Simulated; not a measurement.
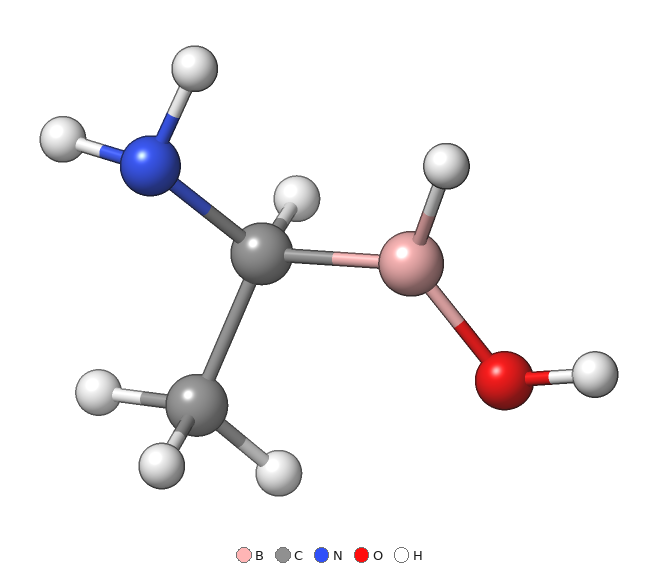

The structure as it stands in the input.

Input:

```yaml
crystal:
  periodic: [false, false, false]
  atoms:
    - {symbol: B, position_ang: [0.384394, 0.926923, 0.838371]}
    - {symbol: C, position_ang: [-0.281922, -0.310698, 0.135348]}
    - {symbol: C, position_ang: [-0.357797, -0.189753, -1.379550]}
    - {symbol: N, position_ang: [0.413947, -1.542262, 0.503391]}
    - {symbol: O, position_ang: [0.261702, 2.152264, 0.277174]}
    - {symbol: H, position_ang: [0.959295, 0.810613, 1.893545]}
    - {symbol: H, position_ang: [-1.327460, -0.290978, 0.514432]}
    - {symbol: H, position_ang: [-0.864692, 0.730572, -1.674953]}
    - {symbol: H, position_ang: [0.645166, -0.186736, -1.812252]}
    - {symbol: H, position_ang: [-0.904665, -1.032548, -1.813855]}
    - {symbol: H, position_ang: [-0.120944, -2.357460, 0.228564]}
    - {symbol: H, position_ang: [0.553564, -1.596101, 1.504512]}
    - {symbol: H, position_ang: [0.660011, 2.851365, 0.799975]}
basis:
  gaussian: {orbitals: def2-SVP}
magnetization: {spin_polarized: true, initial_magnetization: 0}
hamiltonian: {xc: {name: PBE}}
md: {timestep: 1 fs, n_steps: 30, ensemble: nve, temperature: 1000, initial_velocities: maxwell_boltzmann, seed: 749}
```

It was started with:

```sh
dft run in.yaml --threads 4 --pin off --events-out ev --progress --plain --max-ram 10444MiB
```

What the program printed (its end):

```
mean field -6404.88675908 eV, -235.3752470082 hartree, gradient 2.0e-5 eV, S^2 0.000000; 1 other end points of the search recorded, 0 dependent functions left out
the calculation of the forces begins
reference -6404.88679487 eV, -235.3752483232 hartree; 20, 20 occupied and 90, 90 virtual orbitals, 1249 factors
md step    30: t =    30.00 fs  T =   382.1 K  F+E_penalty+E_count = -6404.88675908 eV  E_kin = 0.543250 eV  conserved = -6404.34350925 eV  (33 SCF iters)
Total energy: -6404.88679487 eV, -235.3752483232 hartree
Atom 0 at     0.323221     1.070197     0.905180 Å, force    -2.124464    -4.132256    -2.650619 eV/Å
Atom 1 at    -0.326390    -0.389649     0.184795 Å, force    -0.251009     1.782993    -0.007265 eV/Å
Atom 2 at    -0.396290    -0.138544    -1.334088 Å, force    -0.722612    -1.486968     0.288120 eV/Å
Atom 3 at     0.487622    -1.638724     0.476051 Å, force    -0.649584     1.820379     0.752111 eV/Å
Atom 4 at     0.355358     2.182381     0.210800 Å, force     0.068233     1.980746    -0.807534 eV/Å
Atom 5 at     0.571847     1.030616     1.972296 Å, force     1.067306    -0.003940     3.695769 eV/Å
Atom 6 at    -1.461278    -0.459196     0.497090 Å, force     1.402692     0.006611     0.069407 eV/Å
Atom 7 at    -1.111271     0.621333    -1.714511 Å, force     0.617820     0.468884     0.370211 eV/Å
Atom 8 at     0.612570    -0.139718    -1.722156 Å, force     0.845231     0.804116    -0.597683 eV/Å
Atom 9 at    -0.800090    -1.050354    -1.803852 Å, force    -0.287129    -0.552771    -0.155823 eV/Å
Atom 10 at     0.230007    -2.373311    -0.171301 Å, force    -0.356950    -0.435547    -0.713646 eV/Å
Atom 11 at     0.101892    -1.977013     1.367980 Å, force     0.342924    -0.109867     0.182351 eV/Å
Atom 12 at     0.590880     2.932849     0.800462 Å, force     0.047544    -0.142381    -0.425399 eV/Å
Dipole moment:    -0.168935     0.226601     0.189061 e Å
```

The calculation finished and met its thresholds.

Time and hardware: the run behind this (13 atoms in its input) took 46 s (wall time) on 4 threads of Arm Neoverse V2. The host was shared, so the time is rough. The program was a development build.
